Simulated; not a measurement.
# Run report: HfHClF4, nudged elastic band

The run: nudged elastic band of HfHClF4. Method and program: RKS PBE0-D4/def2-SVP.

One setting was made poor on purpose. It belongs to a series of runs on one base structure; here: band between the two ends. Figures and captions count atoms from 1; the log counts them from 0 in places.

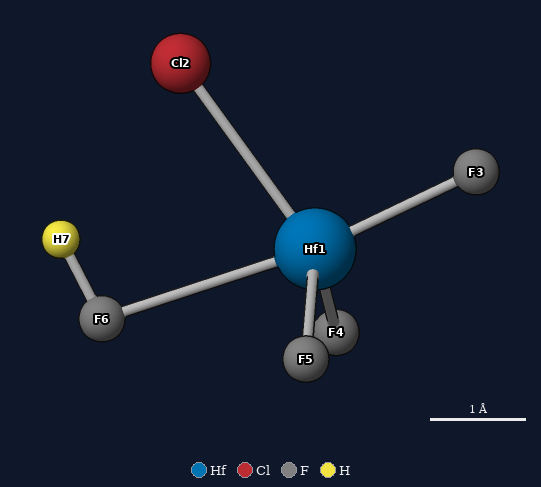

Figure 1. The structure as given in the input (ball-and-stick view, seen at a tilt; atoms are numbered from 1 in the order of the input). Sticks mark near contacts. Bond lengths as drawn: Cl–Hf 2.41 Å, F–H 0.94 Å and F–Hf 1.90 to 2.38 Å.

### The input
```yaml
crystal:
  periodic: [false, false, false]
  atoms:
    - { symbol: Hf, position_ang: [-0.056547, 0.0, 0.068625] }
    - { symbol: Cl, position_ang: [0.182828, 0.0, 2.468864] }
    - { symbol: F, position_ang: [1.766245, 0.0, -0.449718] }
    - { symbol: F, position_ang: [-0.691923, 1.600869, -0.735642] }
    - { symbol: F, position_ang: [-0.691922, -1.600869, -0.735641] }
    - { symbol: F, position_ang: [-2.242147, 1.0e-06, 1.006402] }
    - { symbol: H, position_ang: [-2.007633, -1.0e-06, 1.919609] }
basis:
  gaussian: { orbitals: def2-SVP }
hamiltonian:
  xc: pbe0
  dispersion: d4
neb:
  order_check: false
  images: 9
  f_tol: 0.05
  max_iterations: 55
  initial_path: linear
  final_atoms:
    - { symbol: Hf, position_ang: [-0.44495433, 2.0e-08, -0.52513306] }
    - { symbol: Cl, position_ang: [-0.18872413, -1.0e-08, 3.49641803] }
    - { symbol: F, position_ang: [1.33023443, 1.5e-07, 0.14982444] }
    - { symbol: F, position_ang: [-0.68303634, 1.54117901, -1.60956377] }
    - { symbol: F, position_ang: [-0.6830361, -1.54117899, -1.6095638] }
    - { symbol: F, position_ang: [-1.79660104, -1.0e-07, 0.84198691] }
    - { symbol: H, position_ang: [-1.27498148, -8.0e-08, 2.79853024] }
```

Launch command:
```bash
dft run input.yaml --threads 2 --pin off --max-ram 3072MiB --backend cpu --events-out ev --progress --plain --runs-dir out
```

### The program's output
```
Engine: dft, aarch64-unknown-linux-gnu
Functional definition: PBE0
  parameter a = 0.25
  parameter kappa = 0.804
  parameter beta = 0.06672455060314922
  exchange = (1 - a)*pbe_x(kappa = kappa, mu = beta*pi^2/3) + a*exact_x
  correlation = pbe_c(beta = beta)
1119 factors; integrals over basis functions are off by at most 3.1e-4 eV
mean field evaluation 1: about -24689.0544 eV, gradient 6.3e1 eV
mean field evaluation 2: about -24664.3645 eV, gradient 1.4e2 eV
mean field evaluation 4: about -24695.4327 eV, gradient 4.7e0 eV
mean field evaluation 8: about -24695.5189 eV, gradient 1.1e-1 eV
mean field evaluation 16: about -24695.5189 eV, gradient 5.7e-5 eV
mean field -24695.51895000 eV, -907.5435821884 hartree, gradient 5.7e-5 eV, S^2 0.000000; 0 other end points of the search recorded, 0 dependent functions left out
the calculation of the forces begins
reference -24695.51900762 eV, -907.5435843062 hartree; 33, 33 occupied and 78, 78 virtual orbitals, 1119 factors
1121 factors; integrals over basis functions are off by at most 1.4e-3 eV
mean field evaluation 32: about -24695.2776 eV, gradient 3.8e-5 eV
mean field -24695.27756830 eV, -907.5347115746 hartree, gradient 7.0e-6 eV, S^2 0.000000; 0 other end points of the search recorded, 0 dependent functions left out
[... from here on the field's lines of each further geometry are left out, up to the last ...]
NEB iter   1: max|band force component| = 4.521e0 eV/Å  barrier→ = 1.7593 eV  barrier← = 1.5041 eV  Δτ_max = 0.2000 Å  (312 SCF iters)
NEB iter   2: max|band force component| = 2.181e0 eV/Å  barrier→ = 0.5072 eV  barrier← = 0.2520 eV  Δτ_max = 0.2000 Å  (313 SCF iters)
NEB iter   3: max|band force component| = 2.253e0 eV/Å  barrier→ = 0.4607 eV  barrier← = 0.2055 eV  Δτ_max = 0.0778 Å  (305 SCF iters)
NEB iter   4: max|band force component| = 4.815e-1 eV/Å  barrier→ = 0.3469 eV  barrier← = 0.0917 eV  CI = image 4  Δτ_max = 0.0979 Å  (280 SCF iters)
NEB iter   5: max|band force component| = 3.260e-1 eV/Å  barrier→ = 0.3464 eV  barrier← = 0.0912 eV  CI = image 4  Δτ_max = 0.0985 Å  (281 SCF iters)
NEB iter   6: max|band force component| = 1.893e-1 eV/Å  barrier→ = 0.3463 eV  barrier← = 0.0911 eV  CI = image 4  Δτ_max = 0.0976 Å  (279 SCF iters)
NEB iter   7: max|band force component| = 1.016e-1 eV/Å  barrier→ = 0.3463 eV  barrier← = 0.0911 eV  CI = image 4  Δτ_max = 0.0989 Å  (272 SCF iters)
NEB iter   8: max|band force component| = 5.126e-2 eV/Å  barrier→ = 0.3463 eV  barrier← = 0.0911 eV  CI = image 4  Δτ_max = 0.0114 Å  (251 SCF iters)
NEB iter   9: max|band force component| = 6.593e-2 eV/Å  barrier→ = 0.3463 eV  barrier← = 0.0911 eV  CI = image 4  Δτ_max = 0.0057 Å  (221 SCF iters)
the calculation of the forces begins
reference -24695.27012266 eV, -907.5344379524 hartree; 33, 33 occupied and 78, 78 virtual orbitals, 1122 factors
1122 factors; integrals over basis functions are off by at most 1.0e-3 eV
mean field -24695.17322951 eV, -907.5308771947 hartree, gradient 8.0e-5 eV, S^2 0.000000; 1 other end points of the search recorded, 0 dependent functions left out
the calculation of the forces begins
reference -24695.17328633 eV, -907.5308792831 hartree; 33, 33 occupied and 78, 78 virtual orbitals, 1122 factors
NEB iter  10: max|band force component| = 5.897e-3 eV/Å  barrier→ = 0.3463 eV  barrier← = 0.0911 eV  CI = image 4  Δτ_max = 0.0000 Å  (476 SCF iters)
```

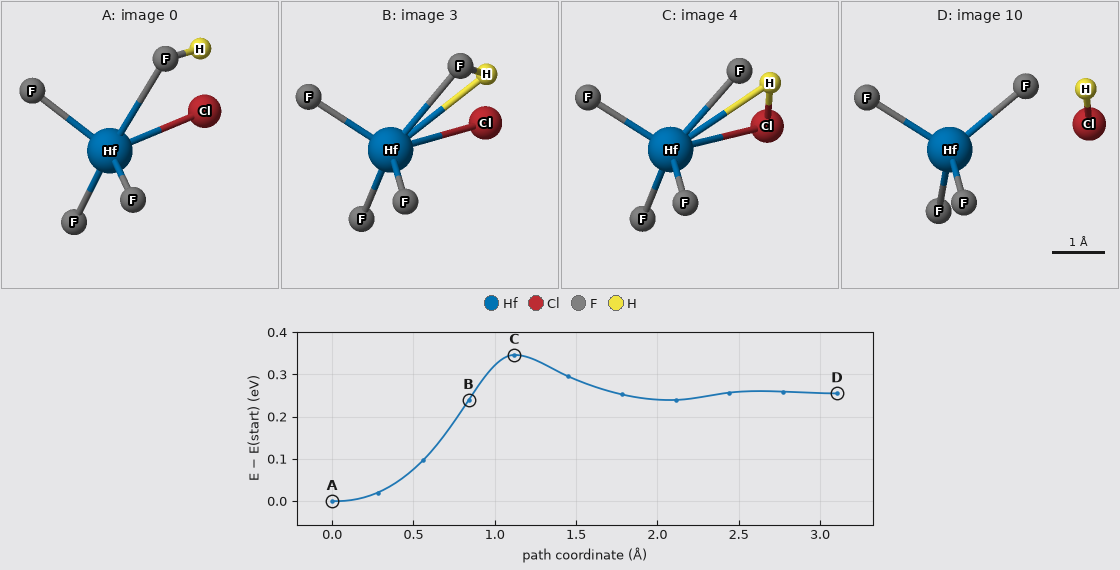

Figure 2. Images of the last band (counted from 0; ball-and-stick, seen at a tilt) above the energy along the path; the line is a cubic interpolation that uses the forces. The highest image is number 4, 0.346 eV above the start and 0.091 eV above the end (the climbing image); the end lies 0.255 eV above the start. The path is 3.11 Å long. The band converged in 10 iterations.

```
Total energy: -24695.29394169 eV, -907.5353132855 hartree
Atom 0 at    -0.413640    -0.000000    -0.072969 Å, force     0.000510    -0.000000    -0.000486 eV/Å
Atom 1 at     0.183192     0.000000     2.548118 Å, force     0.000604    -0.000000     0.001078 eV/Å
Atom 2 at     1.484722    -0.000000    -0.226779 Å, force     0.000038     0.000000    -0.000065 eV/Å
Atom 3 at    -0.871874     1.547468    -1.063427 Å, force    -0.000129    -0.000415    -0.000050 eV/Å
Atom 4 at    -0.871873    -1.547468    -1.063427 Å, force    -0.000129     0.000415    -0.000050 eV/Å
Atom 5 at    -2.041571     0.000001     1.199696 Å, force    -0.000358     0.000000     0.000949 eV/Å
Atom 6 at    -1.210055    -0.000001     2.221288 Å, force    -0.000536    -0.000000    -0.001378 eV/Å
Dipole moment:    -0.121189    -0.000000     0.389890 e Å
this run last wrote the band of iteration 10 to [file]
```

### The last band as extended XYZ (Å, eV, eV/Å)
```
7
Properties=species:S:1:pos:R:3:forces:R:3 image=0 energy=-24695.64019
Hf   -0.0565    0.0000    0.0686    0.0248   0.0000  -0.0166
Cl    0.1828    0.0000    2.4689   -0.0072   0.0000   0.0297
F     1.7662    0.0000   -0.4497   -0.0099   0.0000   0.0021
F    -0.6919    1.6009   -0.7356   -0.0085   0.0020  -0.0089
F    -0.6919   -1.6009   -0.7356   -0.0085  -0.0020  -0.0089
F    -2.2421    0.0000    1.0064   -0.0047   0.0000  -0.0269
H    -2.0076    0.0000    1.9196    0.0142   0.0000   0.0296
7
Properties=species:S:1:pos:R:3:forces:R:3 image=1 energy=-24695.62009
Hf   -0.1303    0.0000    0.0368    0.0453  -0.0004   0.0126
Cl    0.1868   -0.0001    2.4611    0.0272   0.0003  -0.0144
F     1.7132    0.0000   -0.3891    0.0296   0.0000  -0.0807
F    -0.7481    1.5698   -0.8354    0.0037   0.0141   0.0617
F    -0.7481   -1.5698   -0.8355    0.0038  -0.0140   0.0617
F    -2.2074   -0.0002    1.1172   -0.0204   0.0005  -0.0290
H    -1.8074    0.0002    1.9874   -0.0892  -0.0005  -0.0119
7
Properties=species:S:1:pos:R:3:forces:R:3 image=2 energy=-24695.54328
Hf   -0.2200    0.0000    0.0068    0.1225   0.0000   0.0432
Cl    0.1970    0.0000    2.4652    0.0806   0.0000  -0.0728
F     1.6411    0.0000   -0.3160    0.0936   0.0000  -0.1619
F    -0.7953    1.5462   -0.9319    0.0032   0.0117   0.1237
F    -0.7953   -1.5462   -0.9319    0.0032  -0.0117   0.1237
F    -2.1537    0.0000    1.2118   -0.0755   0.0000  -0.0081
H    -1.6149    0.0000    2.0385   -0.2277  -0.0001  -0.0479
7
Properties=species:S:1:pos:R:3:forces:R:3 image=3 energy=-24695.40079
Hf   -0.3205    0.0000   -0.0294    0.1810   0.0000   0.0913
Cl    0.1899    0.0000    2.4994    0.1178   0.0000  -0.1438
F     1.5559    0.0000   -0.2535    0.1252   0.0000  -0.1616
F    -0.8360    1.5380   -1.0130    0.0021  -0.0222   0.1297
F    -0.8360   -1.5380   -1.0130    0.0021   0.0222   0.1297
F    -2.0814    0.0000    1.2568   -0.0561   0.0000   0.2039
H    -1.4131    0.0000    2.0952   -0.3722   0.0000  -0.2493
7
Properties=species:S:1:pos:R:3:forces:R:3 image=4 energy=-24695.29388
Hf   -0.4136    0.0000   -0.0730    0.0005   0.0000  -0.0005
Cl    0.1832    0.0000    2.5481    0.0006   0.0000   0.0011
F     1.4847    0.0000   -0.2268    0.0000   0.0000  -0.0001
F    -0.8719    1.5475   -1.0634   -0.0001  -0.0004  -0.0001
F    -0.8719   -1.5475   -1.0634   -0.0001   0.0004  -0.0001
F    -2.0416    0.0000    1.1997   -0.0004   0.0000   0.0009
H    -1.2101    0.0000    2.2213   -0.0005   0.0000  -0.0014
7
Properties=species:S:1:pos:R:3:forces:R:3 image=5 energy=-24695.34459
Hf   -0.4898    0.0000   -0.1391   -0.0337   0.0000  -0.0346
Cl    0.2404    0.0000    2.5864    0.0108   0.0000   0.0279
F     1.4246    0.0000   -0.1874   -0.0235   0.0000   0.0412
F    -0.9029    1.5493   -1.1490   -0.0005   0.0011  -0.0483
F    -0.9029   -1.5493   -1.1490   -0.0005  -0.0011  -0.0483
F    -2.0294    0.0000    1.1191   -0.0006   0.0000  -0.0564
H    -1.0812    0.0000    2.4616    0.0481   0.0000   0.1185
7
Properties=species:S:1:pos:R:3:forces:R:3 image=6 energy=-24695.38742
Hf   -0.5389    0.0000   -0.2057   -0.0110   0.0000  -0.0169
Cl    0.2964    0.0000    2.5923    0.0041   0.0000   0.0048
F     1.3793    0.0000   -0.1634   -0.0080   0.0000   0.0153
F    -0.9291    1.5415   -1.2409    0.0005  -0.0020  -0.0265
F    -0.9291   -1.5415   -1.2409    0.0005   0.0020  -0.0265
F    -2.0236    0.0000    1.0658   -0.0011   0.0000  -0.0213
H    -0.9961    0.0000    2.7355    0.0151   0.0000   0.0711
7
Properties=species:S:1:pos:R:3:forces:R:3 image=7 energy=-24695.40056
Hf   -0.5815    0.0000   -0.2715   -0.0045   0.0000   0.0105
Cl    0.3354    0.0000    2.6000   -0.0025   0.0000  -0.0080
F     1.3339    0.0000   -0.1452    0.0014   0.0000  -0.0016
F    -0.9537    1.5302   -1.3322    0.0017   0.0026   0.0042
F    -0.9537   -1.5302   -1.3322    0.0017  -0.0026   0.0042
F    -2.0298    0.0000    1.0159    0.0020   0.0000  -0.0026
H    -0.8918    0.0000    3.0078    0.0002   0.0000  -0.0067
7
Properties=species:S:1:pos:R:3:forces:R:3 image=8 energy=-24695.38315
Hf   -0.6148    0.0000   -0.3710    0.0030   0.0000   0.0106
Cl    0.4102    0.0000    2.8314    0.0008   0.0000  -0.0368
F     1.2836    0.0000   -0.1684    0.0051   0.0000   0.0005
F    -1.0217    1.5267   -1.4246    0.0051  -0.0013   0.0096
F    -1.0217   -1.5267   -1.4246    0.0051   0.0013   0.0096
F    -1.9148    0.0000    1.0525   -0.0141   0.0000  -0.0019
H    -0.8620    0.0000    3.0471   -0.0050   0.0000   0.0082
7
Properties=species:S:1:pos:R:3:forces:R:3 image=9 energy=-24695.38086
Hf   -0.6533    0.0000   -0.4584   -0.0014   0.0000  -0.0033
Cl    0.4742    0.0000    3.0846    0.0005   0.0000   0.0129
F     1.2312    0.0000   -0.1990   -0.0018   0.0000  -0.0007
F    -1.0900    1.5366   -1.4861   -0.0018   0.0005  -0.0031
F    -1.0900   -1.5366   -1.4861   -0.0018  -0.0005  -0.0031
F    -1.8002    0.0000    1.0855    0.0052   0.0000   0.0002
H    -0.8131    0.0000    3.0019    0.0010   0.0000  -0.0028
7
Properties=species:S:1:pos:R:3:forces:R:3 image=10 energy=-24695.38500
Hf   -0.6762    0.0000   -0.5193    0.0170   0.0000  -0.0120
Cl    0.4668    0.0000    3.3449   -0.0090   0.0000  -0.0024
F     1.2045    0.0000   -0.2554   -0.0051   0.0000  -0.0015
F    -1.1492    1.5412   -1.5237   -0.0018   0.0059  -0.0010
F    -1.1492   -1.5412   -1.5237   -0.0018  -0.0059  -0.0010
F    -1.6905    0.0000    1.1139   -0.0073   0.0000   0.0120
H    -0.7473    0.0000    2.9057    0.0080   0.0000   0.0060
```

### Summary

- outcome: converged
- highest image above the start: 0.346 eV
- highest image above the end: 0.091 eV
- hardware: 2 threads of Arm Neoverse V2, 24 GiB of memory available, shared host
- wall time: 4.8 min (CPU time 9.4 min)
- peak memory: 0.27 GiB

### Notes

A deliberately poor setting: straight start. Whether the highest image is a saddle point, and of what order, was not checked.
